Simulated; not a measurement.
# Relaxation around a Mg interstitial in AlN

A Mg interstitial in AlN, a crystal with space group F4̄3m: neutral, in a supercell of 55 atoms whose total spin moment was set to 2 μB. The atoms were relaxed with r²SCAN.

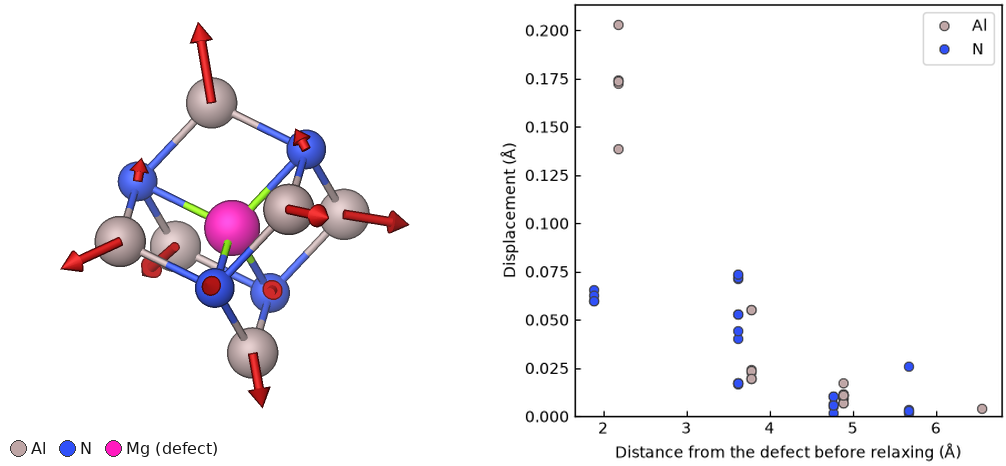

Left: the surroundings of the defect before relaxing, with arrows 7 times as long as the displacements. Right: how far each other atom moves.

The nearest neighbours of the Mg atom are four N. Their distance from it grows from 1.89 to 1.92 Å on average. Most of their motion is sideways. The largest displacement of another atom is 0.20 Å; beyond 4.6 Å, half the shortest distance between a defect and its periodic image, no atom moves by more than 0.03 Å.

Cost of the run (relaxation of atoms, r2SCAN, spin-polarised, MgAl27N27, 55 atoms, k-mesh 1×1×1, cutoff 500 eV): 2.4 min of wall time on 4 threads of Arm Neoverse V2, shared host.
